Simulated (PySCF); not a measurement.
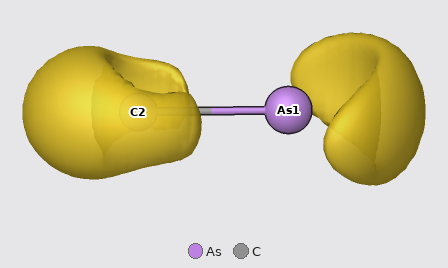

Figure. AsC (charge +1, triplet). Isosurface of the ELF at 0.85 (yellow), seen from one side. Only the valence region is drawn (cores and ρ < 0.01 e/Å³ removed).

⟨S²⟩ = 2.08, above the pure value of 2.00.

Level of theory: PySCF 2.14.0, PBE0/aug-cc-pVDZ(-PP), non-relativistic Hamiltonian with scalar-relativistic core potentials where named, at a bond length of 1.750 Å.

```yaml
atoms:
  - { symbol: As, position_ang: [0.0000, 0.0000, -0.2416] }
  - { symbol: C, position_ang: [0.0000, 0.0000, 1.5084] }
```

Q: What do the ELF domains correspond to?

A: The surface consists of one lobe on As, pointing away from the bonds (non-bonding electrons) and one lobe on C, pointing away from the bonds (non-bonding electrons).

Values along some short contacts:
C–As (1.75 Å): the ELF peaks at about 0.85 between the atoms (localised, covalent bonding).
